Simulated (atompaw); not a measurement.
# Pseudopotential generation for palladium: PAW (atompaw), PBE

Aim: build the potential from the settings below, then test how well it stands in for the atom: scattering, ghost states and the plane-wave cutoff that it needs.

Method: atompaw 4.2.0.5, PBE, scalar-relativistic.

## 1. The design

Typed settings, in words:

| Item | Value |
| --- | --- |
| element | palladium (Pd, Z = 46) |
| type | PAW |
| frozen core | [Ar] 3d10 4s2 |
| valence charge | 16 |
| reference configuration | 4p6 4d10 5s0 5p0 |
| partial waves | 5s (bound, empty): rc 2.50 bohr; 5s channel at 2.55 Ry: rc 2.50 bohr; 4p (bound): rc 1.45 bohr; 5p (bound, empty): rc 2.50 bohr; 4d (bound): rc 2.50 bohr; 4d channel at 1.5 Ry: rc 2.50 bohr |
| local potential | vpsmatchnc scheme with l = 3 at 0 Ry, radius 2.45 bohr |
| core correction | smooth core density matched at 2.25 bohr |
| augmentation charge | sinc compensation charge, radius 2.50 bohr; PAW radius 2.50 bohr; waves and projectors: custom polynom2 7 10 vanderbiltortho |

The nodes and maxima of the atom's own shells, from an earlier all-electron run, set the scale for the radii.

All-electron outer shells of the reference configuration (PBE, scalar-relativistic, ld1.x):

```json
{"shell": "3d", "level (eV)": "-325.51", "outermost node (bohr)": "–", "outermost maximum (bohr)": "0.28"}
{"shell": "4s", "level (eV)": "-85.33", "outermost node (bohr)": "0.45", "outermost maximum (bohr)": "0.85"}
{"shell": "4p", "level (eV)": "-51.20", "outermost node (bohr)": "0.46", "outermost maximum (bohr)": "0.91"}
{"shell": "4d", "level (eV)": "-4.05", "outermost node (bohr)": "0.45", "outermost maximum (bohr)": "1.10"}
{"shell": "5s", "level (eV)": "-3.32", "outermost node (bohr)": "1.15", "outermost maximum (bohr)": "2.67"}
{"shell": "5p", "level (eV)": "-0.31", "outermost node (bohr)": "1.32", "outermost maximum (bohr)": "4.52"}
```

## 2. Generating the potential

Pd.input

```
Pd 46
GGA-PBE scalarrelativistic loggrid 1500 logderivrange -6 5 276
5 5 4 0 0 0
5 0 0
5 1 0
0 0 0
c
c
c
c
v
c
c
v
v
c
v
2
2.50 2.50 2.45 2.25
y
2.55
n
n
y
1.5
n
custom polynom2 7 10 vanderbiltortho sinc
3 0 vpsmatchnc
2.50
2.50
1.45
2.50
2.50
2.50
PWSCFOUT
UPFDX 0.0125d0 UPFXMIN -7.d0 UPFZMESH 46.d0
END
```

Launch:

```
$ atompaw < Pd.input > Pd.log
```

What the program wrote to the file Pd (summary file):

```text
 Completed calculations for Pd (AE)

 Exchange-correlation type: GGA, Perdew-Burke-Ernzerhof

 Radial integration grid is logarithmic 
 r0 =   1.8796965E-04 h =   8.6466038E-03   n =      1500 rmax =   8.0000000E+01

 Scalar relativistic calculation

 AEatom converged in 169 iterations
   nz     =  46.00
   delta  =       2.477549747884E-17

 All Electron Orbital energies:         
  n  l      occupancy      energy
  1  0      2.0000000E+00 -1.7761962E+03
  2  0      2.0000000E+00 -2.5932283E+02
  3  0      2.0000000E+00 -4.6749614E+01
  4  0      2.0000000E+00 -6.2717701E+00
  5  0      0.0000000E+00 -2.4414486E-01
  2  1      6.0000000E+00 -2.3249137E+02
  3  1      6.0000000E+00 -3.7930159E+01
  4  1      6.0000000E+00 -3.7630560E+00
  5  1      0.0000000E+00 -2.3000426E-02
  3  2      1.0000000E+01 -2.3924114E+01
  4  2      1.0000000E+01 -2.9750380E-01

 Total energy
   Total                    :   -10091.78288156362396

 ---
 Completed calculations for Pd (SC)

 Exchange-correlation type: GGA, Perdew-Burke-Ernzerhof

 Radial integration grid is logarithmic 
 r0 =   1.8796965E-04 h =   8.6466038E-03   n =      1500 rmax =   8.0000000E+01

 Scalar relativistic calculation

 SCatom converged in   1 iterations
   nz     =  46.00
   delta  =       2.344479258788E-17

 Valence Electron Orbital energies:         
  n  l      occupancy      energy
   5  0      0.0000000E+00 -2.4414486E-01
   4  1      6.0000000E+00 -3.7630560E+00
   5  1      0.0000000E+00 -2.3000426E-02
   4  2      1.0000000E+01 -2.9750380E-01

 Total energy
   Total                    :   -10091.78288156178314
   Valence                  :     -451.14219959857229

 PAW parameters: 
       lmax =            2
         rc =    2.5176170000322724     
        irc =         1100
   rc_shape =    2.5176170000322724     
    rc_vloc =    2.4531454196163973     
    rc_core =    2.2499277125785340     
   Vloc: VPS match (norm-conservation) with l= 3;e=   0.0000E+00
   Projector type: improved polynomial pseudization + Vanderbilt ortho.
   Sinc^2 compensation charge shape zeroed at rc

 Number of basis functions     6
 No.   n  nodes  l      Energy         Cp coeff         Occ
  1    5    4    0   -0.2441449E+00  0.2272305E+02  0.0000000E+00
  2  999    5    0    0.2550000E+01  0.1622379E-01  0.0000000E+00
  3    4    2    1   -0.3763056E+01  0.1496427E+01  0.6000000E+01
  4    5    3    1   -0.2300043E-01  0.1975383E+02  0.0000000E+00
  5    4    1    2   -0.2975038E+00  0.6820165E+01  0.1000000E+02
  6  999    2    2    0.1500000E+01 -0.3533704E+01  0.0000000E+00

 Eigenvalues of overlap operator (in the basis of projectors):
    1        4.47906450E-03
    2        6.47747762E-01
    3        2.74592262E+00
    4        2.70548870E+01
    5        1.66481525E+04
    6        2.14098405E+04

 Orbital leakage outside PAW augmentation regions
   orb  is_core?  %out_of_sphere
   1 0    T           0.00
   2 0    T           0.00
   3 0    T           0.00
   4 0    T           0.06
   5 0    F          72.76
   2 1    T           0.00
   3 1    T           0.00
   4 1    F           0.31
   5 1    F          95.18
   3 2    T           0.00
   4 2    F          12.03

 Summary of PAW energies
   Total valence energy     :   -451.14267182494916
   Smooth energy            :     -8.39202128627323
   One center               :   -442.75065053867593
   Smooth kinetic           :     27.62172527493086
   Vloc energy              :    -30.00482219662788
   Smooth exch-corr         :     -7.15560747242100
   One-center xc            :   -280.67166615884901
```

Run time: 2 min. Hardware: 1 thread, shared host.

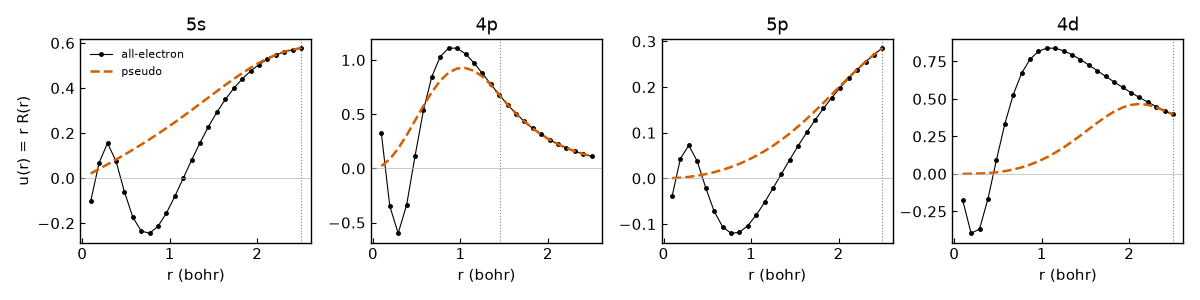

All-electron and pseudo partial waves (5s, 4p, 5p, 4d), with the matching radii dotted. The curves join 26 sampled radii, too few to resolve the innermost nodes.

## 3. Does it scatter like the atom?

Taken from the files of the generation run. The phase is arctan(r·u′/u) with u = r·R, unwrapped, with energies in Ry. A pole is an energy at which the radial function vanishes at the test radius. The pseudo phase is shifted by a multiple of π to meet the all-electron one at the reference energy. Levels narrower than the energy grid can be missing from the poles. The last column is the largest difference on the grid between −1 and +1 Ry.

```tsv
channel	radius (bohr)	reference (Ry)	poles AE	poles PS	window around the reference with phases within 0.05 rad (Ry)	largest difference near zero (rad)
s	2.52	-0.24	2.45	-4.82, 2.45	above -4.8	0.000
p	2.52	-0.02	-3.72, 3.76	-3.72, 2.34	below 0.7	0.087
d	2.52	-0.30	0.04	0.04	below 2.6	0.004
```

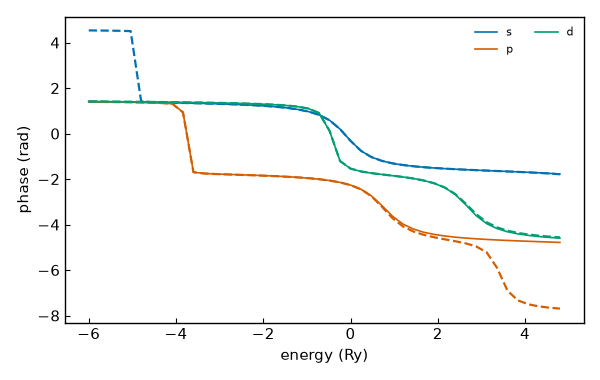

All-electron (solid) and pseudo (dashed) phases against energy.

## 4. Cutoff and ghost test in a Bessel basis

This step uses the generator's waves and projectors in a separate script. Basis: spherical Bessel functions vanishing at 20 bohr, q² up to the cutoff; potential fixed at the reference.

All-electron valence levels (Ry): 5s -0.2441, 4p -3.7631, 5p -0.0230, 4d -0.2975. The lowest levels of each channel (Ry) by cutoff; the last column sums, over occupied levels, occupation times the distance from the level at 400 Ry. A positive value at high cutoff is not a bound level.

```csv
cutoff (Ry),s #1,s #2,p #1,p #2,d #1,f #1,Σ f·Δε (mRy)
8,-0.2442,0.0217,-0.0224,0.0666,-0.2523,0.1138,22895.8
18,-3.1863,-0.2441,-3.7011,-0.0225,-0.2939,0.1138,407.8
30,-4.5062,-0.2441,-3.7601,-0.0225,-0.2959,0.1138,33.3
50,-4.8253,-0.2442,-3.7615,-0.0225,-0.2972,0.1138,12.0
70,-4.8392,-0.2442,-3.7619,-0.0225,-0.2974,0.1138,7.7
80,-4.8396,-0.2442,-3.7620,-0.0225,-0.2974,0.1138,7.1
120,-4.8404,-0.2442,-3.7622,-0.0225,-0.2975,0.1138,5.3
180,-4.8404,-0.2442,-3.7627,-0.0225,-0.2975,0.1138,2.1
230,-4.8404,-0.2442,-3.7629,-0.0225,-0.2975,0.1138,0.8
300,-4.8404,-0.2442,-3.7630,-0.0225,-0.2975,0.1138,0.4
400,-4.8404,-0.2442,-3.7630,-0.0225,-0.2975,0.1138,0.0
```

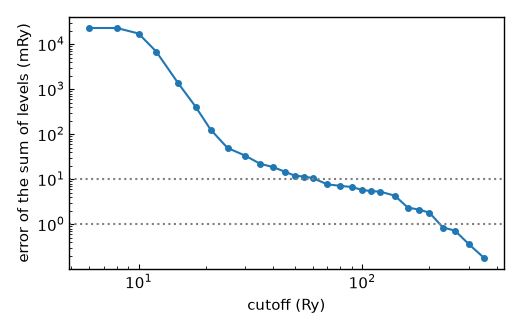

Occupation-weighted error of the valence levels against the cutoff; the dotted lines mark 10 and 1 mRy.

The sum stays within 10 mRy from 70 Ry and within 1 mRy from 230 Ry. The sum leaves out empty levels, which can need more. Ghost test: ghost state, bound below the all-electron valence or empty levels of the same l: s at -65.9 eV.

## 5. What came out

| quantity | value |
| --- | --- |
| cutoffs for 10 and 1 mRy, occupied levels | 70 Ry and 230 Ry |
| bound ghosts | s at -65.86 eV |
| largest phase difference near zero energy, channels read | 0.087 rad |
| lowest eigenvalue of the overlap (Bessel basis) | 0.489 (p) |
| share of valence orbitals outside the PAW sphere | 5s 73 %, 4p 0 %, 5p 95 %, 4d 12 % |
| UPF file | written |

A bound ghost (s) makes it unfit for use: electrons can fall into a state that the atom doesn't have. It counts as of middling hardness, with 70 Ry needed at the looser tolerance. The tighter tolerance needs 230 Ry, and converged work needs a cutoff nearer that. The slowest occupied level is 4p: taken alone it needs 100 Ry to come within 1 mRy, against 35 Ry for 4d. Of the channels read, p scatters worst near zero energy, by up to 0.09 rad. The pseudo curves have a pole with no partner nearby in the atom's: s at -4.82 Ry. These are tests on the free atom; a crystal test is still owed.
